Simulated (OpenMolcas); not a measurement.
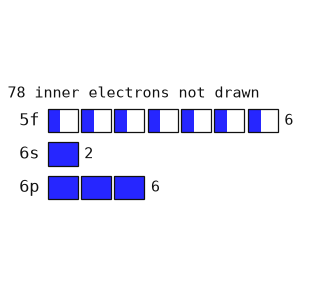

Fig. 1: The outer shells of the leading configuration of the lowest level: a box for each of the 2l + 1 orbitals, shaded by the share of the shell that is filled, with the electron count at the right.

Cm⁴⁺ complex: multiconfigurational calculation (part 1 of 2)

Cm⁴⁺ with 6 ligands (F; trigonal prism, 2.29 Å), neutralised by 6 outer point charges of +0.33 e, whose field is part of the energies. Computed at this level: state-averaged CASSCF, active space 6 electrons in the shell 5f, basis ANO-RCC-VDZP on the metal and ANO-RCC-VDZP on the ligands, DKH2 scalar Hamiltonian, spin-orbit coupling by RASSI with atomic mean-field integrals (OpenMolcas).

## Key numbers

| quantity | value |
| --- | --- |
| outcome | converged |
| energy of the lowest spin-free term | −31789.32746 hartree |
| energy of the lowest spin-orbit level | −31789.39572 hartree |
| largest spread among components of a term | 0.3 cm⁻¹ |
| hardware | 1 thread of Arm Neoverse V1, 24 GiB of memory available, shared host |
| wall time | 4.2 min |
| peak memory | 1 GiB |

## Notes

Without dynamic correlation the splittings between terms come out too large, often by 20 to 50 %. Caveats: high states of lower spin cut, order of 5f levels may be wrong; covalent bonds, ligand orbitals missing from the active space; distances are set from ionic radii, not optimised; spin-free states above about 39,000 cm⁻¹ are left out of the spin-orbit step.

## The input
```
&GATEWAY
Coord
7

Cm 0.0 0.0 0.0
F 1.637903 0.000000 1.600429
F -0.818952 1.418466 1.600429
F -0.818952 -1.418466 1.600429
F 1.637903 0.000000 -1.600429
F -0.818952 1.418466 -1.600429
F -0.818952 -1.418466 -1.600429
Basis=Cm.ANO-RCC-VDZP,F.ANO-RCC-VDZP
Group=NoSym
NoMove
AngMom=0.0 0.0 0.0
AMFI
RICD
XField
6 Angstrom 0
3.354483 0.000000 3.277735 0.333333
-1.677242 2.905068 3.277734 0.333333
-1.677242 -2.905068 3.277734 0.333333
3.354483 0.000000 -3.277735 0.333333
-1.677242 2.905068 -3.277734 0.333333
-1.677242 -2.905068 -3.277734 0.333333
&SEWARD
&RASSCF
FileOrb=start.orb
Symmetry=1
Spin=7
nActEl=6 0 0
Inactive=73
Ras2=7
CIRoot=7 7 1
SDav=7
CIMx=300
Iter=150 100
PrWF=0.3
OrbListing=Nothing
MaxOrb=0
LevShft=1.0
>>> COPY $Project.JobIph JOB001
&RASSCF
FileOrb=start.orb
Symmetry=1
Spin=5
nActEl=6 0 0
Inactive=73
Ras2=7
CIRoot=140 140 1
SDav=140
CIMx=300
Iter=150 100
PrWF=0.3
OrbListing=Nothing
MaxOrb=0
CIOnly
LevShft=1.0
>>> COPY $Project.JobIph JOB002
&RASSCF
FileOrb=start.orb
Symmetry=1
Spin=3
nActEl=6 0 0
Inactive=73
Ras2=7
CIRoot=162 162 1
SDav=588
CIMx=300
Iter=150 100
PrWF=0.3
OrbListing=Nothing
MaxOrb=0
CIOnly
LevShft=1.0
>>> COPY $Project.JobIph JOB003
&RASSCF
FileOrb=start.orb
Symmetry=1
Spin=1
nActEl=6 0 0
Inactive=73
Ras2=7
CIRoot=162 162 1
SDav=490
CIMx=300
Iter=150 100
PrWF=0.3
OrbListing=Nothing
MaxOrb=0
CIOnly
LevShft=1.0
>>> COPY $Project.JobIph JOB004
&RASSI
NrOfJobIphs=3 7 88 74
1 2 3 4 5 6 7
1 2 3 4 5 6 7 8 9 10 11 12 13 14 15 16 17 18 19 20 21 22 23 24 25 26 27
28 29 30 31 32 33 34 35 36 37 38 39 40 41 42 43 44 45 46 47 48 49 50 51
52 53 54 55 56 57 58 59 60 61 62 63 64 65 66 67 68 69 70 71 72 73 74 75
76 77 78 79 80 81 82 83 84 85 86 87 88
1 2 3 4 5 6 7 8 9 10 11 12 13 14 15 16 17 18 19 20 21 22 23 24 25 26 27
28 29 30 31 32 33 34 35 36 37 38 39 40 41 42 43 44 45 46 47 48 49 50 51
52 53 54 55 56 57 58 59 60 61 62 63 64 65 66 67 68 69 70 71 72 73 74
IphNames
JOB001
JOB002
JOB003
EJob
SpinOrbit
DIPRint=1.0
SOCoupling=1000.0
Subsets=2
Property=9
'ANGMOM' 1 'ANGMOM' 2 'ANGMOM' 3 'MLTPL  1' 1 'MLTPL  1' 2 'MLTPL  1' 3
'AMFI' 1 'AMFI' 2 'AMFI' 3
SOProperty=3
'ANGMOM' 1 'ANGMOM' 2 'ANGMOM' 3
```

The file start.orb holds starting orbitals from an earlier step. A driver script formed the levels outside the program, from RASSI's spin-orbit matrix and the active-space energies, averaged over the components of each term or state.

Run as:
```bash
OMP_NUM_THREADS=1 MOLCAS_MEM=2457 MOLCAS_PROJECT=a pymolcas a.inp > a.log  # once for each step of the input, in one work folder
```

## The program's output (extracts)
```
--- SEWARD ---
Basis set label: CM.ANO-RCC...8S7P5D3F1G.

      Electronic valence basis set:
      ------------------
      Associated Effective Charge  96.000000 au
      Associated Actual Charge     96.000000 au
      Nuclear Model: Point charge

      Shell  nPrim  nBasis  Cartesian Spherical Contaminant
         s      26       8        X
         p      23       7        X
         d      17       5                 X
         f      13       3                 X
         g       5       1                 X
                  Relativistic Douglas-Kroll-Hess integrals:
                    - DKH order of Hamiltonian: 2
                    - DKH order of Properties : 0
                  Atomic mean-field integrals
--- RASSCF ---
Wave function specifications:
      -----------------------------

      Number of closed shell electrons         146
      Number of electrons in active shells       6
      Max number of holes in RAS1 space          0
      Max nr of electrons in RAS3 space          0
      Number of inactive orbitals               73
      Number of active orbitals                  7
      Number of secondary orbitals              88
      Spin quantum number                      3.0
      State symmetry                             1
Orbital specifications:
      -----------------------

      Symmetry species                           1
                                                 a
      Frozen orbitals                            0
      Inactive orbitals                         73
      Active orbitals                            7
      RAS1 orbitals                              0
      RAS2 orbitals                              7
      RAS3 orbitals                              0
      Secondary orbitals                        88
      Deleted orbitals                           0
      Number of basis functions                168
      Number of CSFs                             7
      Number of root(s) required                 7
      Iter CI   SX   CI       RASSCF       Energy    max ROT     max BLB   max BLB  Level Ln srch  Step   QN
          iter iter root      energy       change     param      element    value   shift minimum  type update
 Nr of preliminary CI iterations:   1
      Total energies have been shifted. Add               -31000.00 au
        1   1    9    0  -788.21129222    0.00E+00  -5.35E-02   40 102 1  3.60E-01*  1.35   0.00    SX    NO
        2   1    9    0  -789.11752003   -9.06E-01*  2.25E-02   40 102 1  1.11E-01*  0.93   0.00    SX    NO
        3   1    9    0  -789.27319193   -1.56E-01*  1.29E-02   70 160 1  5.12E-02*  0.80   0.00    SX    NO
        4   1    9    0  -789.30761293   -3.44E-02*  7.59E-03   63  93 1  2.39E-02*  0.76   0.00    SX    NO
        5   1    8    0  -789.31804623   -1.04E-02*  7.71E-03   63  93 1  1.33E-02*  0.74   2.13    LS   YES
        6   1    8    0  -789.32216469   -4.12E-03*  2.87E-03   43 105 1 -8.36E-03*  0.71   1.11    QN   YES
        7   1    8    0  -789.32264632   -4.82E-04*  1.51E-03   70 160 1 -3.00E-03*  0.72   1.53    LS   YES
        8   1    8    0  -789.32271237   -6.60E-05* -8.59E-04   45 115 1 -2.85E-03*  0.72   1.01    QN   YES
        9   1    7    0  -789.32278229   -6.99E-05*  5.20E-04   37 108 1  1.33E-03*  0.72   1.30    QN   YES
       10   1    7    0  -789.32279846   -1.62E-05*  2.64E-04   43 105 1  5.84E-04*  0.72   1.21    QN   YES
       11   1    6    0  -789.32280143   -2.96E-06* -1.09E-04   45 115 1  1.83E-04*  0.72   1.36    QN   YES
       12   1    6    0  -789.32280203   -6.00E-07*  3.15E-05   37 108 1 -8.00E-05   0.72   1.19    QN   YES
       13   1    5    0  -789.32280211   -8.62E-08*  2.17E-05   43 105 1 -3.57E-05   0.72   1.22    QN   YES
       14   1    5    0  -789.32280213   -1.87E-08*  8.18E-06   43 105 1 -1.76E-05   0.72   1.26    QN   YES
       15   1    4    0  -789.32280213   -3.08E-09   3.00E-06   35 106 1  5.99E-06   0.72   1.20    QN   YES
      Convergence after 15 iterations
       16   1    4    0  -789.32280213    0.00E+00   3.00E-06   70 160 1  1.80E-06   0.72   1.20    QN   YES
      Natural orbitals and occupation numbers for root  1
      sym 1:   1.000000   1.000000   1.000000   1.000000   0.000000   1.000000   1.000000
      Natural orbitals and occupation numbers for root  2
      sym 1:   1.000000   1.000000  -0.000000   1.000000   1.000000   1.000000   1.000000
      Natural orbitals and occupation numbers for root  3
      sym 1:   1.000000  -0.000000   1.000000   1.000000   1.000000   1.000000   1.000000
::    RASSCF root number  1 Total energy: -31789.32745646
::    RASSCF root number  2 Total energy: -31789.32745645
::    RASSCF root number  3 Total energy: -31789.32546153
::    RASSCF root number  4 Total energy: -31789.32546153
::    RASSCF root number  5 Total energy: -31789.32445162
::    RASSCF root number  6 Total energy: -31789.31483486
::    RASSCF root number  7 Total energy: -31789.31449248
--- RASSCF ---
Wave function specifications:
      -----------------------------

      Number of closed shell electrons         146
      Number of electrons in active shells       6
      Max number of holes in RAS1 space          0
      Max nr of electrons in RAS3 space          0
      Number of inactive orbitals               73
      Number of active orbitals                  7
      Number of secondary orbitals              88
      Spin quantum number                      2.0
      State symmetry                             1
Orbital specifications:
      -----------------------

      Symmetry species                           1
                                                 a
      Frozen orbitals                            0
      Inactive orbitals                         73
      Active orbitals                            7
      RAS1 orbitals                              0
      RAS2 orbitals                              7
      RAS3 orbitals                              0
      Secondary orbitals                        88
      Deleted orbitals                           0
      Number of basis functions                168
      Number of CSFs                           140
      Number of root(s) required               140
      Iter CI   SX   CI       RASSCF       Energy    max ROT     max BLB   max BLB  Level Ln srch  Step   QN
          iter iter root      energy       change     param      element    value   shift minimum  type update
 Nr of preliminary CI iterations:   1
        1   1    0    0-31789.14994985    0.00E+00   0.00E+00   74  95 1 -1.27E-02*  0.00   0.00    SX    NO
      Natural orbitals and occupation numbers for root  1
      sym 1:   0.958143   0.822754   0.761317   0.918155   0.761316   0.822754   0.955560
      Natural orbitals and occupation numbers for root  2
      sym 1:   0.828049   0.756365   0.908129   0.963747   0.905430   0.829765   0.808515
      Natural orbitals and occupation numbers for root  3
      sym 1:   0.828008   0.963746   0.907819   0.829769   0.905756   0.756363   0.808540
::    RASSCF root number  1 Total energy: -31789.23558931
::    RASSCF root number  2 Total energy: -31789.23391358
::    RASSCF root number  3 Total energy: -31789.23391358
::    RASSCF root number  4 Total energy: -31789.23359705
::    RASSCF root number  5 Total energy: -31789.23359705
::    RASSCF root number  6 Total energy: -31789.22766354
::    RASSCF root number  7 Total energy: -31789.22766354
::    RASSCF root number  8 Total energy: -31789.22540873
::    RASSCF root number  9 Total energy: -31789.22495071
::    RASSCF root number 10 Total energy: -31789.22495070
::    RASSCF root number 11 Total energy: -31789.22422794
::    RASSCF root number 12 Total energy: -31789.22422794
::    RASSCF root number 13 Total energy: -31789.22404312
::    RASSCF root number 14 Total energy: -31789.22404312
::    RASSCF root number 15 Total energy: -31789.22324062
::    RASSCF root number 16 Total energy: -31789.22303300
::    RASSCF root number 17 Total energy: -31789.22182455
::    RASSCF root number 18 Total energy: -31789.22182315
::    RASSCF root number 19 Total energy: -31789.22140548
::    RASSCF root number 20 Total energy: -31789.22140548
::    RASSCF root number 21 Total energy: -31789.22088990
::    RASSCF root number 22 Total energy: -31789.22088990
::    RASSCF root number 23 Total energy: -31789.21932741
::    RASSCF root number 24 Total energy: -31789.21918196
::    RASSCF root number 25 Total energy: -31789.21918196
::    RASSCF root number 26 Total energy: -31789.21904918
::    RASSCF root number 27 Total energy: -31789.21904918
::    RASSCF root number 28 Total energy: -31789.21904147
::    RASSCF root number 29 Total energy: -31789.21903654
::    RASSCF root number 30 Total energy: -31789.21467323
--- RASSCF ---
Wave function specifications:
      -----------------------------

      Number of closed shell electrons         146
      Number of electrons in active shells       6
      Max number of holes in RAS1 space          0
      Max nr of electrons in RAS3 space          0
      Number of inactive orbitals               73
      Number of active orbitals                  7
      Number of secondary orbitals              88
      Spin quantum number                      1.0
      State symmetry                             1
Orbital specifications:
      -----------------------

      Symmetry species                           1
                                                 a
      Frozen orbitals                            0
      Inactive orbitals                         73
      Active orbitals                            7
      RAS1 orbitals                              0
      RAS2 orbitals                              7
      RAS3 orbitals                              0
      Secondary orbitals                        88
      Deleted orbitals                           0
      Number of basis functions                168
      Number of CSFs                           588
      Number of root(s) required               162
      Iter CI   SX   CI       RASSCF       Energy    max ROT     max BLB   max BLB  Level Ln srch  Step   QN
          iter iter root      energy       change     param      element    value   shift minimum  type update
 Nr of preliminary CI iterations:   1
        1   1    0    0-31789.14154735    0.00E+00   0.00E+00   74  95 1 -1.77E-02*  0.00   0.00    SX    NO
      Natural orbitals and occupation numbers for root  1
      sym 1:   1.005381   0.999951   0.500042   1.000057   0.500037   0.999936   0.994597
      Natural orbitals and occupation numbers for root  2
      sym 1:   1.005381   0.999935   0.500042   1.000057   0.500037   0.999951   0.994597
      Natural orbitals and occupation numbers for root  3
      sym 1:   1.008160   0.708537   0.665465   1.255435   0.665469   0.708537   0.988397
::    RASSCF root number  1 Total energy: -31789.16190704
::    RASSCF root number  2 Total energy: -31789.16190704
::    RASSCF root number  3 Total energy: -31789.16135706
::    RASSCF root number  4 Total energy: -31789.16135703
::    RASSCF root number  5 Total energy: -31789.16049622
::    RASSCF root number  6 Total energy: -31789.16049622
::    RASSCF root number  7 Total energy: -31789.16013969
::    RASSCF root number  8 Total energy: -31789.16013969
::    RASSCF root number  9 Total energy: -31789.16013282
::    RASSCF root number 10 Total energy: -31789.16013282
::    RASSCF root number 11 Total energy: -31789.16001538
::    RASSCF root number 12 Total energy: -31789.15995501
::    RASSCF root number 13 Total energy: -31789.15995501
::    RASSCF root number 14 Total energy: -31789.15950827
::    RASSCF root number 15 Total energy: -31789.15950727
::    RASSCF root number 16 Total energy: -31789.15848772
::    RASSCF root number 17 Total energy: -31789.15848772
::    RASSCF root number 18 Total energy: -31789.15718816
::    RASSCF root number 19 Total energy: -31789.15718816
::    RASSCF root number 20 Total energy: -31789.15630103
::    RASSCF root number 21 Total energy: -31789.15600039
::    RASSCF root number 22 Total energy: -31789.15600039
::    RASSCF root number 23 Total energy: -31789.15599432
::    RASSCF root number 24 Total energy: -31789.15589072
::    RASSCF root number 25 Total energy: -31789.15572785
::    RASSCF root number 26 Total energy: -31789.15572782
::    RASSCF root number 27 Total energy: -31789.15540933
::    RASSCF root number 28 Total energy: -31789.15540933
::    RASSCF root number 29 Total energy: -31789.15523590
::    RASSCF root number 30 Total energy: -31789.15523590
--- RASSCF ---
Wave function specifications:
      -----------------------------

      Number of closed shell electrons         146
      Number of electrons in active shells       6
      Max number of holes in RAS1 space          0
      Max nr of electrons in RAS3 space          0
      Number of inactive orbitals               73
      Number of active orbitals                  7
      Number of secondary orbitals              88
      Spin quantum number                      0.0
      State symmetry                             1
Orbital specifications:
      -----------------------

      Symmetry species                           1
                                                 a
      Frozen orbitals                            0
      Inactive orbitals                         73
      Active orbitals                            7
      RAS1 orbitals                              0
      RAS2 orbitals                              7
      RAS3 orbitals                              0
      Secondary orbitals                        88
      Deleted orbitals                           0
      Number of basis functions                168
      Number of CSFs                           490
      Number of root(s) required               162
      Iter CI   SX   CI       RASSCF       Energy    max ROT     max BLB   max BLB  Level Ln srch  Step   QN
          iter iter root      energy       change     param      element    value   shift minimum  type update
 Nr of preliminary CI iterations:   1
        1   1    0    0-31789.10000653    0.00E+00   0.00E+00   74  95 1 -1.96E-02*  0.00   0.00    SX    NO
      Natural orbitals and occupation numbers for root  1
      sym 1:   1.007327   0.970218   0.196445   1.666699   0.196443   0.970218   0.992649
      Natural orbitals and occupation numbers for root  2
      sym 1:   1.007327   0.970218   0.196445   1.666699   0.196443   0.970218   0.992649
      Natural orbitals and occupation numbers for root  3
      sym 1:   1.005582   0.999932   0.500150   0.999865   0.500144   0.999935   0.994392
::    RASSCF root number  1 Total energy: -31789.13045593
::    RASSCF root number  2 Total energy: -31789.13045593
::    RASSCF root number  3 Total energy: -31789.12970193
::    RASSCF root number  4 Total energy: -31789.12970193
::    RASSCF root number  5 Total energy: -31789.12889411
::    RASSCF root number  6 Total energy: -31789.12889409
::    RASSCF root number  7 Total energy: -31789.12720675
::    RASSCF root number  8 Total energy: -31789.12720675
::    RASSCF root number  9 Total energy: -31789.12705051
::    RASSCF root number 10 Total energy: -31789.12705051
::    RASSCF root number 11 Total energy: -31789.12652364
::    RASSCF root number 12 Total energy: -31789.12554303
::    RASSCF root number 13 Total energy: -31789.12554303
::    RASSCF root number 14 Total energy: -31789.12448903
::    RASSCF root number 15 Total energy: -31789.12448430
::    RASSCF root number 16 Total energy: -31789.12361367
::    RASSCF root number 17 Total energy: -31789.12361367
::    RASSCF root number 18 Total energy: -31789.12330538
::    RASSCF root number 19 Total energy: -31789.12317057
::    RASSCF root number 20 Total energy: -31789.12317057
::    RASSCF root number 21 Total energy: -31789.12301043
::    RASSCF root number 22 Total energy: -31789.12301043
::    RASSCF root number 23 Total energy: -31789.12291226
::    RASSCF root number 24 Total energy: -31789.12291226
::    RASSCF root number 25 Total energy: -31789.12288670
::    RASSCF root number 26 Total energy: -31789.12288670
::    RASSCF root number 27 Total energy: -31789.12282978
::    RASSCF root number 28 Total energy: -31789.12274962
::    RASSCF root number 29 Total energy: -31789.12040851
::    RASSCF root number 30 Total energy: -31789.12033271
```

(Continued in part 2.)
